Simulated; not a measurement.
# Metal on semiconductor: SiC/WS2/Mg, part 2 of 5

Aim: where the metal's Fermi level sits in the semiconductor's gap in SiC/WS2/Mg, and what the stack passes. The semiconductor is SiC zinc blende(111), undoped, with its far face capped by hydrogen, and the metal is Mg hcp(0001), with WS2 2H layers between them (two layers in the relaxed core). After relaxation the nearest pair at the metal is Mg–S at 2.67 Å, along the normal. The common net has a side of 3.097 Å, which strains the semiconductor by +0.0 %, the layer between by -2.3 % and the metal by -2.9 %, against typed lattice constants near PBE's. The first steps treat the bulk crystals alone.

PBE+D3(BJ) DFT, plane waves, PAW files (the session's first sound run).

So far: Set-up; Layer spacing of the electrode, 6 atoms, electrode SiC zinc blende(111).

### 3. Layer spacing of the electrode, 2 atoms, electrode Mg hcp(0001)

System of this step: Mg. Symmetry: P6_3/mmc, No. 194, hexagonal system. Conventional cell: a = 3.097 Å, b = 3.097 Å, c = 5.296 Å, α = 90.00°, β = 90.00°, γ = 120.00°. Nearest to Mg lie 12 Mg at 3.10 to 3.20 Å.

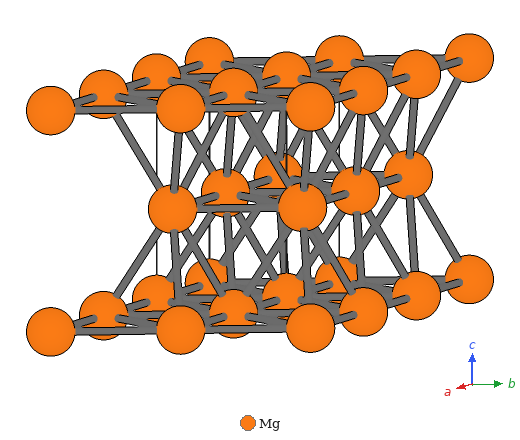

The cell of this step (magnesium orange). 3×2×1 cells are drawn. Some periodic images of atoms are drawn too.

The electrode is held to the junction's net and relaxed along the normal; its spacing is used for the ideal lead layers.

Input file input.yaml:

```yaml
crystal:
  lattice:
    - [3.097, 0.0, 0.0]
    - [-1.5485, 2.6820806755, 0.0]
    - [0.0, 0.0, 5.295915047]
  atoms:
    - { symbol: Mg, position: [0.0, 0.0, 0.0] }
    - { symbol: Mg, position: [0.3333333333, 0.6666666667, 0.5] }
kpoints:
  mp_grid: { grid: [12, 12, 6] }
scf:
  occupations: { method: fermi_dirac, width: 0.1 }
  max_iter: 150
hamiltonian:
  xc: pbe
  dispersion: d3bj
relax:
  f_tol: 0.01
  max_steps: 40
  cell: { fix: [a, b, angles] }
```

Command:

```
dft run input.yaml --threads 4 --pin off --max-ram 12288MiB --backend cpu --events-out ev --progress --plain --runs-dir out
```

Numbers of over 12 decimals in the logs are rounded to 6 here.

The log of the run:

```text
[...]
Crystal: 2 atoms, lattice volume = 43.990 Å³
Basis set: ecut = 420 eV, 869 PW (Γ), exchange–correlation on 48×48×72 points (8 copies of the dense FFT grid, shifted against one another)
Bands: 14, of which v1, the nominal top of the filled ones, is band 10 counted from 1 (9 counted from 0)
Symmetry: 24 space group operations
[...]
k-points: 76 of 864
[...]
SCF iter   1: F=—  HF=-3848.181001 eV  |F-HF|=—  |Δ(HF+E_count)|=         —  Δρ=7.49e-4  dr2=2.72e-4  ethr=1.77e-3  ⟨swp⟩=5.1  Hψ=5342  notcnv=0
[...]
SCF iter   6: F=-3848.180727 eV  HF=-3848.180727 eV  |F-HF|=2.05e-9  |Δ(HF+E_count)|=   9.71e-8  Δρ=4.10e-6  dr2=7.23e-9  ethr=5.00e-10  ⟨swp⟩=4.0  Hψ=3081  notcnv=0
SCF 1 converged in 6 iterations: F = -3848.180727 eV  dr2 = 7.23e-9
[...]
relax step   1: F+E_penalty+E_count = -3848.18072681 eV  Δ(F+E_penalty+E_count) = +0.000e0 eV  max|allowed force component| = 4.857e-17 eV/Å  Δτ_max = 0.0000 Å  P = -0.284 GPa  Ω = 43.990 Å³  fix = [a, b, alpha, beta, gamma]  reactions: a +1.019, b +1.019 GPa  (6 SCF iters, dr2 threshold 1.00e-7 eV, accepted)
Crystal: 2 atoms, lattice volume = 42.780 Å³
Basis set: ecut = 420 eV, 833 PW (Γ), exchange–correlation on 48×48×72 points (8 copies of the dense FFT grid, shifted against one another)
[...]
SCF iter   4: F=-3848.196692 eV  HF=-3848.196692 eV  |F-HF|=3.16e-10  |Δ(HF+E_count)|=   1.73e-8  Δρ=1.22e-6  dr2=5.68e-10  ethr=1.93e-10  ⟨swp⟩=2.0  Hψ=3359  notcnv=0
SCF 2 converged in 4 iterations: F = -3848.196692 eV  dr2 = 5.68e-10
relax step   2: F+E_penalty+E_count = -3848.19669196 eV  Δ(F+E_penalty+E_count) = -1.597e-2 eV  max|allowed force component| = 6.823e-17 eV/Å  Δτ_max = 0.0000 Å  P = +0.689 GPa  Ω = 42.780 Å³  energy of the carried Pulay correction = +2.677e-5 eV  fix = [a, b, alpha, beta, gamma]  reactions: a +1.570, b +1.570 GPa  (4 SCF iters, dr2 threshold 2.00e-7 eV, accepted)
Crystal: 2 atoms, lattice volume = 42.065 Å³
Basis set: ecut = 420 eV, 809 PW (Γ), exchange–correlation on 48×48×72 points (8 copies of the dense FFT grid, shifted against one another)
[...]
SCF iter   3: F=-3848.197909 eV  HF=-3848.197909 eV  |F-HF|=7.62e-9  |Δ(HF+E_count)|=   8.85e-6  Δρ=5.26e-6  dr2=9.61e-9  ethr=1.00e-9  ⟨swp⟩=3.9  Hψ=4143  notcnv=0
SCF 3 converged in 3 iterations: F = -3848.197909 eV  dr2 = 9.61e-9
relax step   3: F+E_penalty+E_count = -3848.19790937 eV  Δ(F+E_penalty+E_count) = -1.217e-3 eV  max|allowed force component| = 8.095e-17 eV/Å  Δτ_max = 0.0000 Å  P = +1.395 GPa  Ω = 42.065 Å³  energy of the carried Pulay correction = +4.289e-5 eV  fix = [a, b, alpha, beta, gamma]  reactions: a +1.810, b +1.810 GPa  (3 SCF iters, dr2 threshold 2.00e-7 eV, accepted)
[...]
relax step   4: F+E_penalty+E_count = -3848.19832174 eV  Δ(F+E_penalty+E_count) = -4.124e-4 eV  max|allowed force component| = 1.110e-16 eV/Å  Δτ_max = 0.0000 Å  P = +1.142 GPa  Ω = 42.311 Å³  energy of the carried Pulay correction = +3.731e-5 eV  fix = [a, b, alpha, beta, gamma]  reactions: a +1.722, b +1.722 GPa  (3 SCF iters, dr2 threshold 2.00e-7 eV, accepted)
[...]
SCF iter   4: F=-3848.198281 eV  HF=-3848.198281 eV  |F-HF|=3.64e-12  |Δ(HF+E_count)|=  8.19e-12  Δρ=1.93e-7  dr2=3.07e-12  ethr=1.00e-12  ⟨swp⟩=5.0  Hψ=4053  notcnv=0
SCF 5 converged in 4 iterations: F = -3848.198281 eV  dr2 = 3.07e-12
relax step   5: F+E_penalty+E_count = -3848.19828055 eV  Δ(F+E_penalty+E_count) = +4.119e-5 eV  max|allowed force component| = 1.041e-16 eV/Å  Δτ_max = 0.0000 Å  P = +1.142 GPa  Ω = 42.311 Å³  fix = [a, b, alpha, beta, gamma]  reactions: a +1.722, b +1.722 GPa  stress off target by 1.68e-2 GPa on what of the cell is left free  SCF on the basis re-selected at this cell (its energy is not comparable with the rows above)  (4 SCF iters)
[...]
SCF converged after 4 iterations
Free energy (F): -3848.198281 eV
[...]
Internal energy: -3848.172778 eV  (E = F + TS)
E sigma→0 (E₀):  -3848.185529 eV
Entropy (-TS):   -0.025502 eV (-12.751 meV/atom)
Fermi energy:    6.323908 eV
[...]
--- Stress (GPa, compression-positive) ---
        1.722134      -0.000000      -0.000000
       -0.000000       1.722134      -0.000000
       -0.000000      -0.000000      -0.016843
  P = ⅓ Tr σ = 1.1425 GPa (11.425 kbar)
--- Relaxed structure (4 steps of the walk, 4 accepted, 1 SCFs on fresh bases) ---
[...]
cell:  # Å, volume = 42.3113 Å³
    - [3.097000, 0, 0]
    - [-1.548500, 2.682081, 0]
    - [0, 0, 5.093819]
  atoms:
    - { symbol: Mg, position: [9.251858539620032e-18, -5.0885221963063406e-17, 0.0] }
    - { symbol: Mg, position: [0.333333, 0.666667, 0.5] }
```

Run time: 1.3 s. Hardware: 4 threads of Intel Xeon 6975P-C (Granite Rapids), shared host; peak memory 0.4 GiB.

Relaxation path:

```csv
step,energy less that of the first step (eV),largest force component (eV/Å),pressure (GPa),volume (Å³)
1,0.0000,0.0000,-0.28,43.99
2,-0.0160,0.0000,0.69,42.78
3,-0.0172,0.0000,1.39,42.07
4,-0.0176,0.0000,1.14,42.31
5*,-0.0176,0.0000,1.14,42.31
```

Relaxation steps marked * repeat the geometry before them on a plane-wave basis chosen anew for their cell, so energy and pressure can jump there.

Forces are held to the 24 operations that the run works with; a distortion that breaks them can't arise in this run.

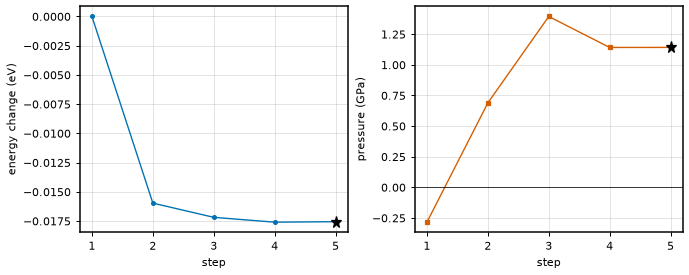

Energy and pressure along the relaxation. Stars mark steps on a basis chosen anew.

```csv
"conventional cell, symmetrised",before,after,change
a (Å),3.097,3.097,-0.0 %
b (Å),3.097,3.097,-0.0 %
c (Å),5.296,5.094,-3.8 %
volume (Å³/atom),22.00,21.16,-3.8 %
```

Final coordinates:

```xyz
2
Lattice="3.0970 0.0000 0.0000 -1.5485 2.6821 0.0000 0.0000 0.0000 5.0938" Properties=species:S:1:pos:R:3 pbc="T T T"
Mg    0.0000    0.0000    0.0000
Mg    0.0000    1.7881    2.5469
```

This step gave:

```
free energy  : -3848.1983 eV
Fermi energy : 6.324 eV
pressure     : 1.142 GPa
```

### 4. Relaxing the interfaces

System of this step: SiC/WS2/Mg. The cell holds 18 atoms: 3 C, 3 Si, 4 S, 2 W, 5 Mg and 1 H. Cell: a = 3.097 Å, b = 3.097 Å, c = 47.422 Å, α = 90.0°, β = 90.0°, γ = 120.0°. Vacuum lies along c.

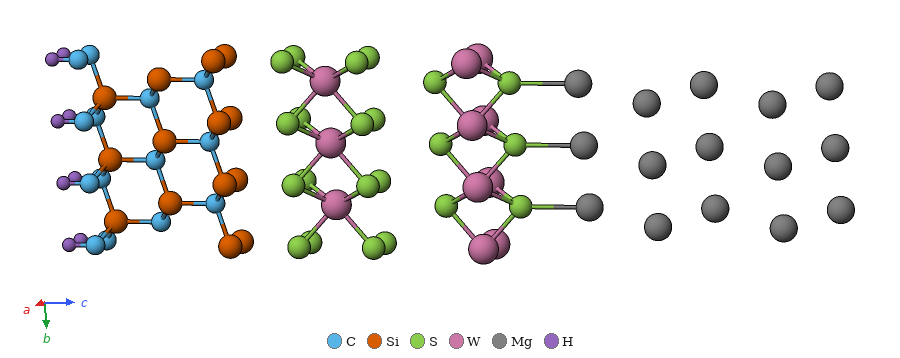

The cell of this step (carbon blue, silicon orange, sulfur green, tungsten pink, magnesium grey, hydrogen purple). Bonds to atoms that aren't drawn are left out. 1×3×1 cells are drawn. Some periodic images of atoms are drawn too.

The bonds at the contact set its dipole, and with it the barrier heights, so the interface is relaxed first in a short slab. The dipole correction removes the field between the unlike outer faces.

Input file input.yaml:

```yaml
crystal:
  lattice:
    - [3.097, 0.0, 0.0]
    - [-1.5485, 2.6820806755, 0.0]
    - [0.0, 0.0, 47.4217812189]
  atoms:
    - { symbol: C, position: [0.0, 0.0, 0.1686988509] }
    - { symbol: Si, position: [0.33333333, 0.66666667, 0.1820306317] }
    - { symbol: C, position: [0.33333333, 0.66666667, 0.2220259741] }
    - { symbol: Si, position: [0.66666667, 0.33333333, 0.2353577548] }
    - { symbol: C, position: [0.66666667, 0.33333333, 0.2753530972] }
    - { symbol: Si, position: [0.0, 0.0, 0.288684878] }
    - { symbol: S, position: [0.0, 0.0, 0.3498382114] }
    - { symbol: W, position: [0.66666667, 0.33333333, 0.3829453609] }
    - { symbol: S, position: [0.0, 0.0, 0.4160525104] }
    - { symbol: S, position: [0.66666667, 0.33333333, 0.4805798209] }
    - { symbol: W, position: [0.0, 0.0, 0.5136869704] }
    - { symbol: S, position: [0.66666667, 0.33333333, 0.5467941199] }
    - { symbol: Mg, position: [0.66666667, 0.33333333, 0.6079474533] }
    - { symbol: Mg, position: [0.33333333, 0.66666667, 0.6637858773] }
    - { symbol: Mg, position: [0.66666667, 0.33333333, 0.7196243012] }
    - { symbol: Mg, position: [0.33333333, 0.66666667, 0.7754627251] }
    - { symbol: Mg, position: [0.66666667, 0.33333333, 0.8313011491] }
    - { symbol: H, position: [0.0, 0.0, 0.1455027589] }
kpoints:
  mp_grid: { grid: [8, 8, 1] }
scf:
  occupations: { method: fermi_dirac, width: 0.1 }
  max_iter: 150
hamiltonian:
  xc: pbe
  dispersion: d3bj
efield:
  axis: 3
  dipole_correction: true
relax:
  f_tol: 0.04
  max_steps: 60
output:
  forces: true
```

The log of the run:

```text
[...]
Crystal: 18 atoms, lattice volume = 393.904 Å³
Basis set: ecut = 420 eV, 7659 PW (Γ), exchange–correlation on 48×48×640 points (8 copies of the dense FFT grid, shifted against one another)
Bands: 82, of which v1, the nominal top of the filled ones, is band 64 counted from 1 (63 counted from 0)
Symmetry: 6 space group operations
[...]
k-points: 10 of 64 (time reversal used)
[...]
SCF iter   1: F=—  HF=-36682.899805 eV  |F-HF|=—  |Δ(HF+E_count)|=         —  Δρ=5.90e-3  dr2=7.58e0  ethr=1.77e-3  p=-0.103 e·Å  D=-4.75e-2 V/Å  ΔV_dip=2.25 eV  dr2_dipole=4.04e0  V_vac-E_F(+/−)=3.94/1.69 eV  ⟨swp⟩=10.6  Hψ=4377  notcnv=0  defer=1
efield: sawtooth ramp at fractional position 0.9384 (placed from the atoms, in the widest stretch of the axis that holds none; the zero of the levels goes with the place), width 0.1000; the density the first Hamiltonian is built on has a dipole p = -0.103 e·Å; the dipole correction subtracts the counter field D = -4.75e-2 V/Å, which shifts the + side's vacuum level by +2.25 eV against the − side's; the planar-averaged density in the ramp window peaks in size at 1.9e-4 e/Å³
[...]
SCF iter   2: F=—  HF=-36682.731900 eV  |F-HF|=—  |Δ(HF+E_count)|=   1.68e-1  Δρ=4.92e-3  dr2=6.07e-1  ethr=1.77e-3  p=-0.011 e·Å  D=-5.04e-3 V/Å  ΔV_dip=0.24 eV  dr2_dipole=2.80e-2  V_vac-E_F(+/−)=3.85/3.61 eV  ⟨swp⟩=3.1  Hψ=1223  notcnv=0  defer=23
[...]
SCF iter   9: F=-36682.640768 eV  HF=-36682.640787 eV  |F-HF|=1.90e-5  |Δ(HF+E_count)|=   2.22e-6  Δρ=2.79e-5  dr2=2.14e-5  ethr=3.15e-8  p=-0.047 e·Å  D=-2.16e-2 V/Å  ΔV_dip=1.03 eV  dr2_dipole=6.41e-7  V_vac-E_F(+/−)=3.83/2.81 eV  ⟨swp⟩=3.8  Hψ=2987  notcnv=0
WARN: efield: at this solve's end the planar-averaged density reaches 9.71e-5 e/Å³ inside the ramp window [0.9173, 0.0595] (bound 1e-5 e/Å³); the window's nearer edge stands 4.08 Å from this solve's nearest atom along the axis. Its work functions, free energy, forces, stress, dipole, levels and responses can be off, and this figure does not tell by how much. A short vacuum, a low `basis.ecutwfc` or `basis.ecutrho_ratio` and negative occupations (`scf.occupations.method`) can put density there. See the manual's quickstart, § The vacuum guard
SCF 1 converged in 9 iterations: F = -36682.640768 eV  dr2 = 2.14e-5
[...]
relax step   1: F+E_penalty+E_count = -36682.64076766 eV  Δ(F+E_penalty+E_count) = +0.000e0 eV  max|allowed force component| = 1.020e0 eV/Å  Δτ_max = 0.0000 Å  (9 SCF iters, dr2 threshold 4.00e-5 eV, accepted)
[...]
SCF iter   1: F=—  HF=-36683.010649 eV  |F-HF|=—  |Δ(HF+E_count)|=         —  Δρ=1.30e-2  dr2=4.55e0  ethr=3.10e-3  p=-0.047 e·Å  D=-2.16e-2 V/Å  ΔV_dip=1.03 eV  dr2_dipole=4.05e0  V_vac-E_F(+/−)=3.73/2.71 eV  ⟨swp⟩=5.7  Hψ=2494  notcnv=0  defer=7
efield: sawtooth ramp at fractional position 0.9384 (handed on by an earlier solve), width 0.1000; the density the first Hamiltonian is built on has a dipole p = -0.047 e·Å; the dipole correction subtracts the counter field D = -2.16e-2 V/Å, which shifts the + side's vacuum level by +1.03 eV against the − side's; the planar-averaged density in the ramp window peaks in size at 5.5e-5 e/Å³
[...]
SCF iter   2: F=—  HF=-36682.997384 eV  |F-HF|=—  |Δ(HF+E_count)|=   1.33e-2  Δρ=7.04e-3  dr2=8.15e-1  ethr=3.10e-3  p=-0.130 e·Å  D=-5.96e-2 V/Å  ΔV_dip=2.83 eV  dr2_dipole=1.37e-2  V_vac-E_F(+/−)=3.77/0.94 eV  ⟨swp⟩=3.2  Hψ=1455  notcnv=0  defer=17
[...]
SCF iter   9: F=-36682.840615 eV  HF=-36682.840620 eV  |F-HF|=4.89e-6  |Δ(HF+E_count)|=   3.14e-6  Δρ=2.21e-5  dr2=6.87e-6  ethr=5.12e-8  p=-0.066 e·Å  D=-3.04e-2 V/Å  ΔV_dip=1.44 eV  dr2_dipole=9.20e-7  V_vac-E_F(+/−)=3.84/2.39 eV  ⟨swp⟩=4.7  Hψ=2307  notcnv=0
[...]
SCF 2 converged in 9 iterations: F = -36682.840615 eV  dr2 = 6.87e-6
[...]
relax step   2: F+E_penalty+E_count = -36682.84061499 eV  Δ(F+E_penalty+E_count) = -1.998e-1 eV  max|allowed force component| = 5.064e-1 eV/Å  Δτ_max = 0.1902 Å  (9 SCF iters, dr2 threshold 6.50e-5 eV, accepted)
[...]
SCF iter   9: F=-36682.952742 eV  HF=-36682.952743 eV  |F-HF|=5.44e-8  |Δ(HF+E_count)|=   5.56e-7  Δρ=9.60e-6  dr2=7.03e-7  ethr=1.26e-8  p=-0.080 e·Å  D=-3.69e-2 V/Å  ΔV_dip=1.75 eV  dr2_dipole=3.13e-9  V_vac-E_F(+/−)=3.84/2.09 eV  ⟨swp⟩=4.3  Hψ=2270  notcnv=0
[...]
SCF 3 converged in 9 iterations: F = -36682.952742 eV  dr2 = 7.03e-7
relax step   3: F+E_penalty+E_count = -36682.95274250 eV  Δ(F+E_penalty+E_count) = -1.121e-1 eV  max|allowed force component| = 3.442e-1 eV/Å  Δτ_max = 0.1963 Å  (9 SCF iters, dr2 threshold 1.60e-5 eV, accepted)
[...]
relax step   4: F+E_penalty+E_count = -36682.82769218 eV  Δ(F+E_penalty+E_count) = +1.251e-1 eV  max|allowed force component| = 2.028e0 eV/Å  Δτ_max = 0.1936 Å  (11 SCF iters, dr2 threshold 2.92e-5 eV, rejected (line search))
[...]
relax step   5: F+E_penalty+E_count = -36682.97964690 eV  Δ(F+E_penalty+E_count) = -2.690e-2 eV  max|allowed force component| = 1.318e-1 eV/Å  Δτ_max = 0.0940 Å  (11 SCF iters, accepted)
[...]
relax step   6: F+E_penalty+E_count = -36682.99850188 eV  Δ(F+E_penalty+E_count) = -1.885e-2 eV  max|allowed force component| = 4.738e-2 eV/Å  Δτ_max = 0.0975 Å  (8 SCF iters, dr2 threshold 2.54e-6 eV, accepted)
[...]
relax step   7: F+E_penalty+E_count = -36683.01146656 eV  Δ(F+E_penalty+E_count) = -1.296e-2 eV  max|allowed force component| = 1.177e-1 eV/Å  Δτ_max = 0.1454 Å  (10 SCF iters, accepted)
[...]
relax step   8: F+E_penalty+E_count = -36683.01451363 eV  Δ(F+E_penalty+E_count) = -3.047e-3 eV  max|allowed force component| = 5.617e-2 eV/Å  Δτ_max = 0.1122 Å  (7 SCF iters, dr2 threshold 1.79e-6 eV, accepted)
SCF iter   1: F=—  HF=-36683.014905 eV  |F-HF|=—  |Δ(HF+E_count)|=         —  Δρ=4.57e-4  dr2=1.62e-3  ethr=4.64e-6  p=-0.084 e·Å  D=-3.84e-2 V/Å  ΔV_dip=1.82 eV  dr2_dipole=3.06e-4  V_vac-E_F(+/−)=3.83/2.01 eV  ⟨swp⟩=3.0  Hψ=1581  notcnv=0  defer=18
[...]
SCF iter   7: F=-36683.014739 eV  HF=-36683.014739 eV  |F-HF|=1.89e-8  |Δ(HF+E_count)|=   1.01e-8  Δρ=1.46e-6  dr2=3.25e-8  ethr=7.87e-11  p=-0.084 e·Å  D=-3.84e-2 V/Å  ΔV_dip=1.82 eV  dr2_dipole=2.67e-10  V_vac-E_F(+/−)=3.83/2.01 eV  ⟨swp⟩=5.0  Hψ=2640  notcnv=0
[...]
SCF 9 converged in 7 iterations: F = -36683.014739 eV  dr2 = 3.25e-8
relax step   9: F+E_penalty+E_count = -36683.01473939 eV  Δ(F+E_penalty+E_count) = -2.258e-4 eV  max|allowed force component| = 2.857e-2 eV/Å  Δτ_max = 0.0090 Å  (7 SCF iters, accepted)
SCF converged after 7 iterations
Free energy (F): -36683.014739 eV
[...]
Internal energy: -36682.863580 eV  (E = F + TS)
E sigma→0 (E₀):  -36682.939160 eV
Entropy (-TS):   -0.151159 eV (-8.398 meV/atom)
Fermi energy:    6.149924 eV
Dipole field:    D = -0.038376 V/Å  (p = -0.083539 e·Å, saw-weighted, corrected)
Work function:   Φ+ = 3.8340 eV   Φ− = 2.0145 eV
Levels:          The Fermi level and band energies are counted from a zero that moves with the ramp; work functions are not
Vacuum region:   at the solve's end the planar-averaged density reaches 2.01e-5 e/Å³ inside the ramp window [0.9173, 0.0595] (bound 1e-5 e/Å³)
[...]
--- Forces (eV/Å), atoms counted from 1 ---
  atom   1  C      0.00000000     0.00000000     0.00078187
  atom   2  Si     0.00000000    -0.00000000    -0.00282647
  atom   3  C     -0.00000000     0.00000000     0.00131525
  atom   4  Si     0.00000000    -0.00000000    -0.00536253
  atom   5  C     -0.00000000     0.00000000     0.01107156
  atom   6  Si     0.00000000    -0.00000000    -0.00810144
  atom   7  S     -0.00000000     0.00000000     0.01989186
  atom   8  W     -0.00000000     0.00000000     0.00479698
  atom   9  S      0.00000000     0.00000000    -0.02857270
  atom  10  S      0.00000000    -0.00000000     0.00286641
  atom  11  W      0.00000000     0.00000000     0.00427886
  atom  12  S      0.00000000    -0.00000000    -0.00586003
  atom  13  Mg    -0.00000000     0.00000000     0.01058742
  atom  14  Mg     0.00000000    -0.00000000    -0.01000487
  atom  15  Mg    -0.00000000     0.00000000     0.00296649
  atom  16  Mg     0.00000000    -0.00000000     0.00046867
  atom  17  Mg    -0.00000000     0.00000000     0.00011385
  atom  18  H      0.00000000    -0.00000000     0.00155792
  max |Σ_I F_I| component: 3.09e-5 eV/Å
--- Relaxed structure (9 steps of the walk, 8 accepted, 0 SCFs on fresh bases) ---
  F+E_penalty+E_count = -36683.01473939 eV   max|allowed force component| = 2.857e-2 eV/Å
  atoms:
    - { symbol: C, position: [-1.3706456886066066e-17, -1.6447748532112975e-17, 0.180778] }
    - { symbol: Si, position: [0.333333, 0.666667, 0.193223] }
    - { symbol: C, position: [0.333333, 0.666667, 0.233083] }
    - { symbol: Si, position: [0.666667, 0.333333, 0.245788] }
    - { symbol: C, position: [0.666667, 0.333333, 0.286146] }
    - { symbol: Si, position: [-1.3706456886066062e-17, -1.6447748532112975e-17, 0.297982] }
    - { symbol: S, position: [-1.3706456886066069e-17, -1.6447748532113025e-17, 0.345546] }
    - { symbol: W, position: [0.666667, 0.333333, 0.380509] }
[...]
- { symbol: S, position: [0.666667, 0.333333, 0.475936] }
    - { symbol: W, position: [-1.3706456886066069e-17, -1.6447748532112966e-17, 0.509699] }
    - { symbol: S, position: [0.666667, 0.333333, 0.543687] }
    - { symbol: Mg, position: [0.666667, 0.333333, 0.599895] }
    - { symbol: Mg, position: [0.333333, 0.666667, 0.654362] }
    - { symbol: Mg, position: [0.666667, 0.333333, 0.708159] }
    - { symbol: Mg, position: [0.333333, 0.666667, 0.761880] }
    - { symbol: Mg, position: [0.666667, 0.333333, 0.817025] }
    - { symbol: H, position: [-1.3706456886066066e-17, -1.6447748532112975e-17, 0.157467] }
```

The job ended after 34 s (4 threads; peak memory 1.2 GiB; 2.1 min of CPU time).

This run has no spin polarisation although its electron count is odd.

(Part 2 of 5 ends here.)

[Logs are printed without paths, hosts, clocks, repeated set-up lines and the standing remarks that a program may print on its own settings, such as how far it seeks lower states.]

[Hosts, paths, dates, database ids (printed as entryN), source tags and the programs' standing remarks are cut or masked in the printed files.]
